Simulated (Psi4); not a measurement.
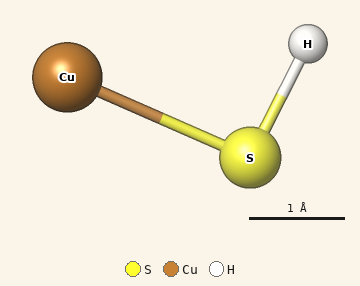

The structure (ball-and-stick view, seen at a tilt). Sticks mark near contacts. Bond lengths as drawn: Cu–S 2.12 Å and H–S 1.35 Å.

**Single-point calculation, with input and output: CuHS**

- system: CuHS, SMILES [SH][Cu]
- method: MP2/aug-pcseg-2, RHF (Psi4 1.11)

The run did not end well. The geometry comes from this level: PBE0-D4/def2-TZVP.

## Input file (calc.py)
```python
import psi4

psi4.set_memory('1600 MB')
psi4.set_num_threads(1)
psi4.core.set_output_file('output.dat', False)

with open('cuhs.xyz') as f:
    atoms = ''.join(f.readlines()[2:])
geom = psi4.geometry('0 1\n' + atoms + 'no_reorient\nno_com')

psi4.set_options({
    'scf_type': 'df',
    'freeze_core': True,
    'mp2_type': 'df',
    'diis': False,
    'scf_initial_accelerator': 'none',
    'guess': 'core',
    'maxiter': 50,
})

result = psi4.energy('mp2/aug-pcseg-2', molecule=geom)
print('E =', round(result, 9))
```

## File cuhs.xyz
```
3
CuHS
S     -0.511900     0.570500    -0.230300
Cu     1.309500     0.076500     0.729600
H     -0.808400    -0.711800    -0.512600
```

Machine: 1 thread of AMD EPYC (Zen 5), 64 GiB of memory available, shared host.

Command:
```bash
python calc.py
```

## Log
```
=> Loading Basis Set <=

    Name: AUG-PCSEG-2
    Role: ORBITAL
    Keyword: BASIS

         ---------------------------------------------------------
                                   SCF
                              RHF Reference
                        1 Threads,   1525 MiB Core
         ---------------------------------------------------------

  ==> Geometry <==

    Molecular point group: c1
    Full point group: C1

    Geometry (in Angstrom), charge = 0, multiplicity = 1:

       Center              X                  Y                   Z               Mass
    ------------   -----------------  -----------------  -----------------  -----------------
         S           -0.511900000000     0.570500000000    -0.230300000000    31.972071174400
         CU           1.309500000000     0.076500000000     0.729600000000    62.929597720000
         H           -0.808400000000    -0.711800000000    -0.512600000000     1.007825032230

  Running in c1 symmetry.

  Rotational constants: A =      1.48925  B =      0.11063  C =      0.10298 [cm^-1]
  Rotational constants: A =  44646.67990  B =   3316.74385  C =   3087.38601 [MHz]
  Nuclear repulsion =  128.208874366205379

  Charge       = 0
  Multiplicity = 1
  Electrons    = 46
  Nalpha       = 23
  Nbeta        = 23

  ==> Algorithm <==

  SCF Algorithm Type is DF.
  DIIS disabled.
  MOM disabled.
  Fractional occupation disabled.
  Guess Type is CORE.
  Energy threshold   = 1.00e-08
  Density threshold  = 1.00e-08
  Integral threshold = 1.00e-12

  ==> Primary Basis <==

  Basis Set: AUG-PCSEG-2
    Blend: AUG-PCSEG-2
    Number of shells: 46
    Number of basis functions: 154
    Number of Cartesian functions: 190
    Spherical Harmonics?: true
    Max angular momentum: 4

   => Loading Basis Set <=

    Name: (AUG-PCSEG-2 AUX)
    Role: JKFIT
    Keyword: DF_BASIS_SCF

  ==> Integral Setup <==

  DFHelper Memory: AOs need 0.080 GiB; user supplied 1.118 GiB.
  SCF_SUBTYPE=INCORE selected. In-core MEM_DF algorithm will be used.
  Using in-core AOs.

  ==> MemDFJK: Density-Fitted J/K Matrices <==

    J tasked:                   Yes
    K tasked:                   Yes
    wK tasked:                   No
    Memory [MiB]:              1144
    Algorithm:                 Core
    Schwarz Cutoff:           1E-12
    Mask sparsity (%):       0.4807
    Fitting Condition:        1E-10

   => Auxiliary Basis Set <=

  Basis Set: (AUG-PCSEG-2 AUX)
    Blend: DEF2-UNIVERSAL-JKFIT
    Number of shells: 102
    Number of basis functions: 410
    Number of Cartesian functions: 552
    Spherical Harmonics?: true
    Max angular momentum: 6

  Minimum eigenvalue in the overlap matrix is 6.0827202954E-04.
  Reciprocal condition number of the overlap matrix is 9.4028751030E-05.
    Using symmetric orthogonalization.

  ==> Pre-Iterations <==

  SCF Guess: Core (One-Electron) Hamiltonian.

   -------------------------------------------------------
    Irrep   Nso     Nmo     Nalpha   Nbeta   Ndocc  Nsocc
   -------------------------------------------------------
     A        154     154      23      23      23       0
   -------------------------------------------------------
    Total     154     154      23      23      23       0
   -------------------------------------------------------

  ==> Iterations <==

                           Total Energy        Delta E     RMS |[F,P]|

   @DF-RHF iter   1: -1864.72420652462301   -1.86472e+03   1.25932e-01
   @DF-RHF iter   2: -1831.07444437167260    3.36498e+01   6.68820e-02
   @DF-RHF iter   3: -1759.54481511973290    7.15296e+01   1.43657e-01
   @DF-RHF iter   4: -1732.45180291962060    2.70930e+01   1.02589e-01
   @DF-RHF iter   5: -1759.10176806629352   -2.66500e+01   1.44015e-01
   @DF-RHF iter   6: -1732.35377276279655    2.67480e+01   1.02604e-01
   @DF-RHF iter   7: -1759.08874005690132   -2.67350e+01   1.44033e-01
   @DF-RHF iter   8: -1732.35324811970031    2.67355e+01   1.02605e-01
   @DF-RHF iter   9: -1759.08860262661779   -2.67354e+01   1.44033e-01
   @DF-RHF iter  10: -1732.35324504744426    2.67354e+01   1.02605e-01
   @DF-RHF iter  11: -1759.08860123553745   -2.67354e+01   1.44033e-01
   @DF-RHF iter  12: -1732.35324503640618    2.67354e+01   1.02605e-01
   @DF-RHF iter  13: -1759.08860122073838   -2.67354e+01   1.44033e-01
   @DF-RHF iter  14: -1732.35324503651464    2.67354e+01   1.02605e-01
   @DF-RHF iter  15: -1759.08860122056967   -2.67354e+01   1.44033e-01
   @DF-RHF iter  16: -1732.35324503651896    2.67354e+01   1.02605e-01
   @DF-RHF iter  17: -1759.08860122056126   -2.67354e+01   1.44033e-01
   @DF-RHF iter  18: -1732.35324503651896    2.67354e+01   1.02605e-01
   @DF-RHF iter  19: -1759.08860122056512   -2.67354e+01   1.44033e-01
   @DF-RHF iter  20: -1732.35324503651805    2.67354e+01   1.02605e-01
   @DF-RHF iter  21: -1759.08860122056558   -2.67354e+01   1.44033e-01
   @DF-RHF iter  22: -1732.35324503651327    2.67354e+01   1.02605e-01
   @DF-RHF iter  23: -1759.08860122056717   -2.67354e+01   1.44033e-01
   @DF-RHF iter  24: -1732.35324503651964    2.67354e+01   1.02605e-01
   @DF-RHF iter  25: -1759.08860122056740   -2.67354e+01   1.44033e-01
   @DF-RHF iter  26: -1732.35324503651759    2.67354e+01   1.02605e-01
   @DF-RHF iter  27: -1759.08860122056603   -2.67354e+01   1.44033e-01
   @DF-RHF iter  28: -1732.35324503651964    2.67354e+01   1.02605e-01
   @DF-RHF iter  29: -1759.08860122056308   -2.67354e+01   1.44033e-01
   @DF-RHF iter  30: -1732.35324503652078    2.67354e+01   1.02605e-01
   @DF-RHF iter  31: -1759.08860122056512   -2.67354e+01   1.44033e-01
   @DF-RHF iter  32: -1732.35324503651964    2.67354e+01   1.02605e-01
   @DF-RHF iter  33: -1759.08860122056558   -2.67354e+01   1.44033e-01
   @DF-RHF iter  34: -1732.35324503651646    2.67354e+01   1.02605e-01
   @DF-RHF iter  35: -1759.08860122056149   -2.67354e+01   1.44033e-01
   @DF-RHF iter  36: -1732.35324503652191    2.67354e+01   1.02605e-01
   @DF-RHF iter  37: -1759.08860122056171   -2.67354e+01   1.44033e-01
   @DF-RHF iter  38: -1732.35324503651736    2.67354e+01   1.02605e-01
   @DF-RHF iter  39: -1759.08860122056490   -2.67354e+01   1.44033e-01
   @DF-RHF iter  40: -1732.35324503651532    2.67354e+01   1.02605e-01
   @DF-RHF iter  41: -1759.08860122056558   -2.67354e+01   1.44033e-01
   @DF-RHF iter  42: -1732.35324503651918    2.67354e+01   1.02605e-01
   @DF-RHF iter  43: -1759.08860122056649   -2.67354e+01   1.44033e-01
   @DF-RHF iter  44: -1732.35324503651600    2.67354e+01   1.02605e-01
   @DF-RHF iter  45: -1759.08860122056831   -2.67354e+01   1.44033e-01
   @DF-RHF iter  46: -1732.35324503651873    2.67354e+01   1.02605e-01
   @DF-RHF iter  47: -1759.08860122056194   -2.67354e+01   1.44033e-01
   @DF-RHF iter  48: -1732.35324503651987    2.67354e+01   1.02605e-01
   @DF-RHF iter  49: -1759.08860122056444   -2.67354e+01   1.44033e-01
   @DF-RHF iter  50: -1732.35324503651941    2.67354e+01   1.02605e-01

PsiException: Could not converge SCF iterations in 50 iterations.

  Failed to converge.
```

## Standard output
```
Traceback (most recent call last):
  [frames left out]
psi4.driver.p4util.exceptions.SCFConvergenceError: Could not converge SCF iterations in 50 iterations.
```

## What the run reported

```csv
quantity,value
outcome,not converged
wall time,3.3 s
peak memory,0.29 GiB
```

Some settings of this run were drawn to be unusual or wrong (diis set to false; scf_initial_accelerator set to none; guess set to core; maxiter set to 50). The run did not converge: “psi4.driver.p4util.exceptions.SCFConvergenceError: Could not converge SCF iterations in 50 iterations.” Its last values are not results.
